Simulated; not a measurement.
# How the atoms sit in Zr₂CN

Zr₂CN (space group P4/mmm, No. 123); a = 3.263 Å and c = 4.607 Å. The picture shows the structure after relaxing cell and atoms with PBEsol.

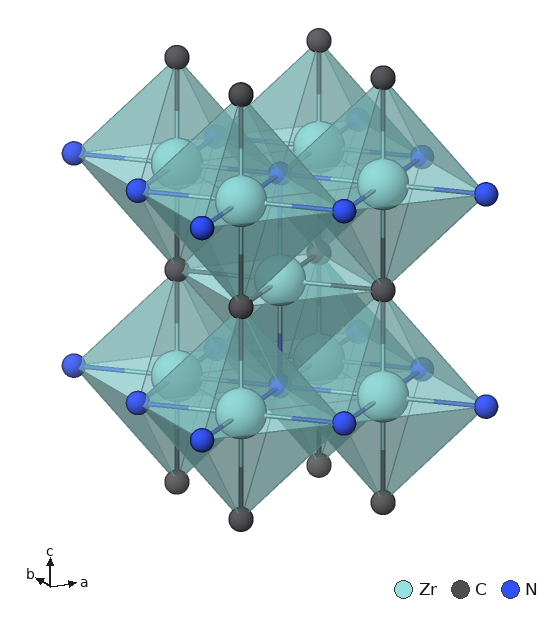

The Zr atoms sit inside the shaded polyhedra. The frame is the conventional cell. Atoms beyond the cell are drawn where they complete the neighbours of those inside.

Of the 2 Zr atoms in the cell, 1 has four N and two C neighbours, 2.30–2.31 Å away, at the corners of a regular octahedron. The other 1 has four C and two N neighbours, 2.30–2.31 Å away, at the corners of a regular octahedron. Each C is bound to six Zr. Each N is bound to six Zr. Taken together, the bonds run through the whole crystal in three dimensions.

The conventional cell holds 1 formula unit in 49.0 Å³, which makes a density of 7.06 g/cm³. This arrangement was built for the calculation; it isn't taken from a measured crystal.

Measured cost: 43 s on 8 threads of Arm Neoverse N1, shared host (cell relaxation, PBEsol, Zr2CN, 8 atoms, k-mesh 10×10×10, cutoff 420 eV).
